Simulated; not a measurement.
# The crystal structure of NaClO₃

NaClO₃, triclinic, space group P1 (No. 1), a = 5.331 Å, b = 6.524 Å, c = 6.937 Å, α = 100.2°, β = 90.6° and γ = 109.8°. Cell and atoms were relaxed with PBEsol.

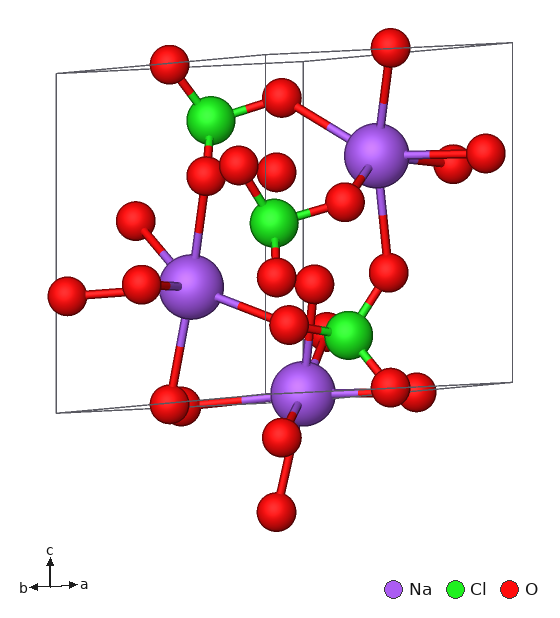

Thin lines mark the conventional cell. Atoms beyond the cell are drawn where they complete the neighbours of those inside.

Each Na has six O neighbours, 2.43–2.56 Å away. Each Cl has three O neighbours, 1.50–1.51 Å away. Each O is bound to one Cl and two Na. Taken together, the bonds run through the whole crystal in three dimensions.

The conventional cell holds 3 formula units in 222.8 Å³, which makes a density of 2.38 g/cm³. This arrangement was built for the calculation; it isn't taken from a measured crystal.

Run time: 2.5 min on 8 threads of Intel Xeon Platinum 8488C (Sapphire Rapids), shared host (cell relaxation, PBEsol, NaClO3, 15 atoms, k-mesh 4×4×4, cutoff 420 eV).
